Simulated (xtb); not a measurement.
# GFN2-xTB run of CH5AlF2Ge (SMILES [F][Al]([F])[CH2][GeH3])

What is the energy change on altering one bond length of CH5AlF2Ge at GFN2-xTB? 

Program for the calculation: xtb 6.7.1.

20 further runs of the same task are left out: 20 set aside as unsound or not needed.

### Step 1. The system as given

The species is CH5AlF2Ge (10 atoms), meant as a singlet with charge 0. As SMILES, `[F][Al]([F])[CH2][GeH3]`. The shape comes from GFN2-xTB, which is rough for such elements, and wasn't checked as a minimum.

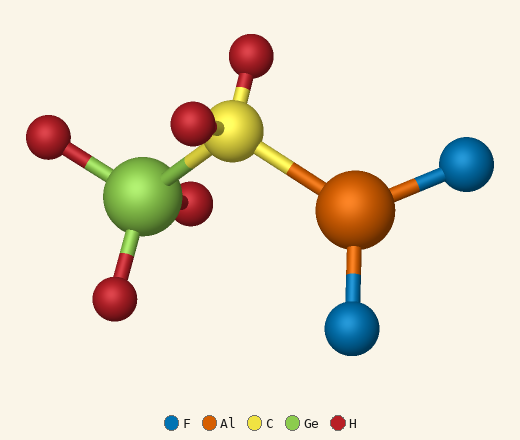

Viewed from a chosen angle; fluorine blue, aluminium orange, carbon yellow, germanium green, hydrogen red.

### Step 2. Energy and forces at GFN2-xTB

The input, .CHRG:

```
0
```

The input, .UHF:

```
0
```

The input, mol.coord:

```
$coord
     -0.895333340586     -5.863517808534      0.244606149572  f
      0.828285857685     -3.285402251229     -0.049983255996  al
      3.698723149208     -3.413544579740      1.149123559124  f
     -0.511624450981     -0.156696090254     -1.566582957315  c
     -0.327697407271      2.621333593775      0.908769293333  ge
     -2.468398058509     -0.455461790557     -2.155364925964  h
      0.569506762178      0.390738670789     -3.239463009140  h
     -1.329082177972      5.022892039255     -0.229960772106  h
     -1.886683665565      2.040885317335      3.194241862977  h
      2.322303331814      3.098754001900      1.744614055516  h
$end
```

Command:

```sh
$ xtb mol.coord --gfn 2 --grad --json > out.txt 2> xtb.err
```

Log:

```text
* xtb version 6.7.1
[...]
          :  # basis functions                  37          :
[...]
          :  # electrons                        30          :
[...]
          :  Hamiltonian                  GFN2-xTB          :
[...]
          :  net charge                          0          :
          :  unpaired electrons                  0          :
[...]
   *** convergence criteria satisfied after 14 iterations ***
[...]
         ::                     SUMMARY                     ::
         :::::::::::::::::::::::::::::::::::::::::::::::::::::
         :: total energy             -17.299840387795 Eh    ::
         :: gradient norm              0.000404860120 Eh/a0 ::
         :: HOMO-LUMO gap              4.353151477744 eV    ::
         ::.................................................::
         :: SCC energy               -17.396921031068 Eh    ::
         :: -> isotropic ES            0.055761751280 Eh    ::
         :: -> anisotropic ES          0.002291108952 Eh    ::
         :: -> anisotropic XC         -0.001130661960 Eh    ::
         :: -> dispersion             -0.005105273651 Eh    ::
         :: repulsion energy           0.097080643273 Eh    ::
         :: add. restraining           0.000000000000 Eh    ::
         :: total charge              -0.000000000000 e     ::
         :::::::::::::::::::::::::::::::::::::::::::::::::::::
[...]
        15        2.0000           -0.4259928             -11.5919 (HOMO)
        16                         -0.2660174              -7.2387 (LUMO)
[...]
     #   Z          covCN         q      C6AA      α(0)
     1   9 f        0.672    -0.263    11.929     4.077
     2  13 al       2.341     0.486   101.808    21.388
     3   9 f        0.672    -0.255    11.839     4.062
     4   6 c        3.574    -0.184    25.010     7.270
     5  32 ge       3.860     0.104   169.556    23.368
     6   1 h        0.925     0.076     2.016     2.220
     7   1 h        0.924     0.072     2.062     2.246
     8   1 h        0.937    -0.011     3.244     2.816
     9   1 h        0.939    -0.022     3.461     2.909
    10   1 h        0.940    -0.003     3.116     2.760
[...]
molecular dipole:
                 x           y           z       tot (Debye)
 q only:       -0.345       1.003      -0.471
   full:       -0.358       0.761      -0.693       2.770
molecular quadrupole (traceless):
[...]
          | TOTAL ENERGY              -17.299840387795 Eh   |
          | GRADIENT NORM               0.000404860120 Eh/α |
          | HOMO-LUMO GAP               4.353151477744 eV   |
           -------------------------------------------------
[...]
```

Standard error:

```text
normal termination of xtb
```

Run time: 0.034 s. Hardware: 1 thread of Intel Xeon Platinum 8488C (Sapphire Rapids), shared host.

### Step 3. The distorted shape at the same level

.CHRG is that of step 2.

.UHF is that of step 2.

The input, start.xyz:

```xyz
10
CH5AlF2Ge
F     -1.203489    -4.194293     0.254155
Al     0.438310    -1.738560    -0.026450
F      1.957280    -1.806370     0.608090
C     -0.270740    -0.082920    -0.829000
Ge    -0.173410     1.387150     0.480900
H     -1.306220    -0.241020    -1.140570
H      0.301370     0.206770    -1.714250
H     -0.703320     2.658000    -0.121690
H     -0.998390     1.079990     1.690320
H      1.228910     1.639790     0.923210
```

Command:

```sh
$ xtb start.xyz --grad > start.out 2> xtb.err
```

Log:

```text
* xtb version 6.7.1
[...]
          :  # basis functions                  37          :
[...]
          :  # electrons                        30          :
[...]
          :  Hamiltonian                  GFN2-xTB          :
[...]
          :  net charge                          0          :
          :  unpaired electrons                  0          :
[...]
   *** convergence criteria satisfied after 20 iterations ***
[...]
         ::                     SUMMARY                     ::
         :::::::::::::::::::::::::::::::::::::::::::::::::::::
         :: total energy             -17.159453410111 Eh    ::
         :: gradient norm              0.061081104648 Eh/a0 ::
         :: HOMO-LUMO gap              0.924277985437 eV    ::
         ::.................................................::
         :: SCC energy               -17.243166295726 Eh    ::
         :: -> isotropic ES            0.082491366374 Eh    ::
         :: -> anisotropic ES          0.001911875852 Eh    ::
         :: -> anisotropic XC         -0.001366924642 Eh    ::
         :: -> dispersion             -0.005102618307 Eh    ::
         :: repulsion energy           0.083712885614 Eh    ::
         :: add. restraining           0.000000000000 Eh    ::
         :: total charge               0.000000000498 e     ::
         :::::::::::::::::::::::::::::::::::::::::::::::::::::
[...]
        15        2.0000           -0.3825489             -10.4097 (HOMO)
        16                         -0.3485823              -9.4854 (LUMO)
[...]
     #   Z          covCN         q      C6AA      α(0)
     1   9 F        0.002    -0.456    14.724     4.469
     2  13 Al       1.671     0.553   181.226    32.959
     3   9 F        0.672    -0.228    11.542     4.011
     4   6 C        3.574    -0.181    24.949     7.261
     5  32 Ge       3.860     0.104   169.544    23.367
     6   1 H        0.925     0.098     1.804     2.100
     7   1 H        0.924     0.092     1.856     2.130
     8   1 H        0.937     0.013     2.847     2.638
     9   1 H        0.939    -0.006     3.159     2.779
    10   1 H        0.940     0.011     2.867     2.647
[...]
molecular dipole:
                 x           y           z       tot (Debye)
 q only:        0.544       2.956      -0.642
   full:        0.506       2.579      -0.908       7.067
molecular quadrupole (traceless):
[...]
          | TOTAL ENERGY              -17.159453410111 Eh   |
          | GRADIENT NORM               0.061081104648 Eh/α |
          | HOMO-LUMO GAP               0.924277985437 eV   |
           -------------------------------------------------
[...]
```

Standard error:

```text
normal termination of xtb
```

It took 0.038 s on 1 thread of Intel Xeon Platinum 8488C (Sapphire Rapids), shared host.

### Step 4. What came out

At GFN2-xTB:

| quantity | value |
| --- | --- |
| first shape: total energy | -17.29984 Eh |
| first shape: dipole moment | 2.77 D |
| first shape: HOMO energy | -11.59 eV |
| first shape: LUMO energy | -7.24 eV |
| first shape: HOMO–LUMO gap | 4.35 eV |
| first shape: dispersion energy | -13.40 kJ/mol |
| first shape: largest force on an atom | 0.010 eV/Å |
| first shape: mean polarisability (D4 model) | 73.1 bohr³ |
| distorted shape: total energy | -17.15945 Eh |
| distorted shape: dipole moment | 7.07 D |
| distorted shape: HOMO energy | -10.41 eV |
| distorted shape: LUMO energy | -9.49 eV |
| distorted shape: HOMO–LUMO gap | 0.92 eV |
| distorted shape: dispersion energy | -13.40 kJ/mol |
| distorted shape: largest force on an atom | 2.366 eV/Å |
| distorted shape: mean polarisability (D4 model) | 84.4 bohr³ |
| energy change with the F1–Al2 bond stretched from 1.648 to 2.967 Å | 3.820 eV |

**Reading.** With the F1–Al2 bond stretched from 1.648 to 2.967 Å the energy rises by 3.82 eV (88 kcal/mol).
